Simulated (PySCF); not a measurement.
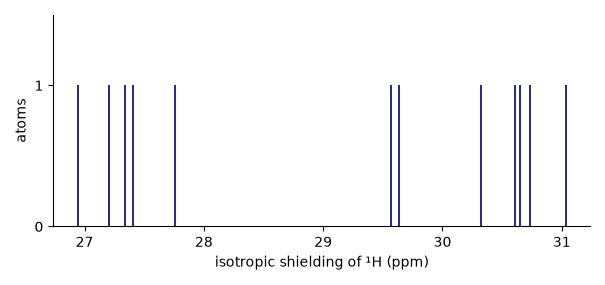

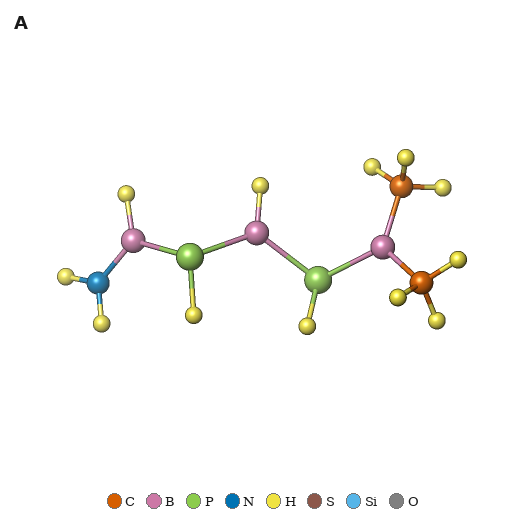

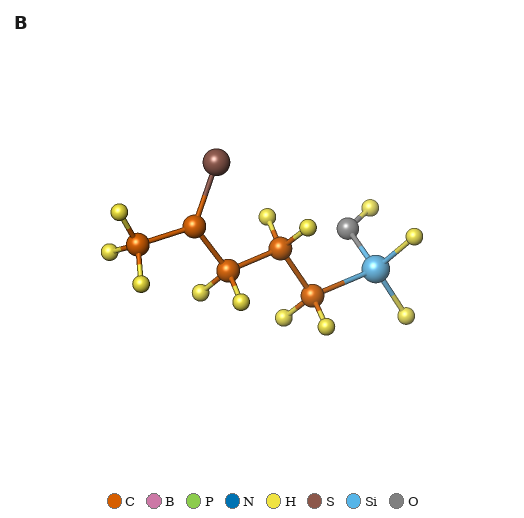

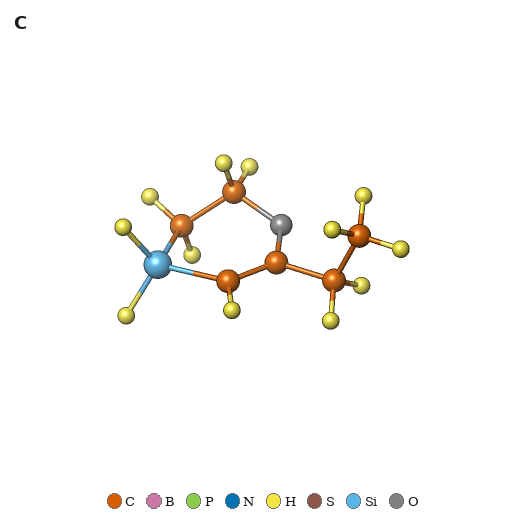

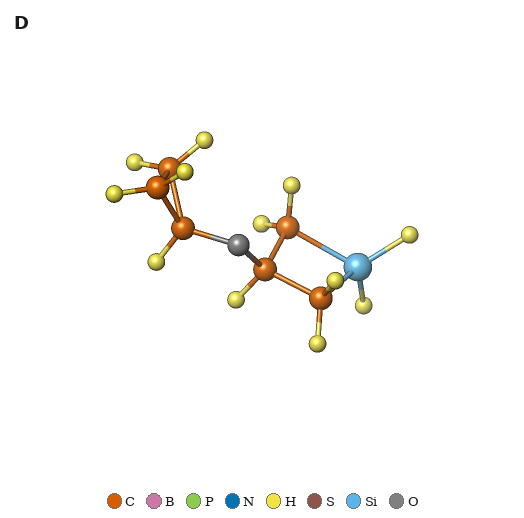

The sticks are computed shieldings of one of the molecules, for one fixed geometry (GFN2-xTB) with near-equal lines merged to their mean. Low shielding means a high chemical shift. Method: GIAO PBE0/pcSseg-1 NMR shielding, non-relativistic, gas phase (PySCF 2.14.0).

Question: Match the spectrum to a structure.

Answer: C, `CCC1=C[SiH2]CCO1`. Its 12 H atoms give lines at 26.94, 27.20, 27.34, 27.40, 27.75, 29.57, 29.64, 30.33, 30.61, 30.65, 30.74, 31.03 ppm.

The geometry is semi-empirical. Around B, P, Si such bond lengths and angles can be off by a tenth of an ångström or more and by several degrees, and values that hang on the shape move with them.

Run times: 4 timed runs behind this (PBE0/pcSseg-1 NMR shielding; inputs of 20 atoms) needed 28 to 41 s of wall time each, on one thread of Intel Xeon 6975P-C or Intel Xeon Platinum 8488C. The hosts were shared, so the times are rough.
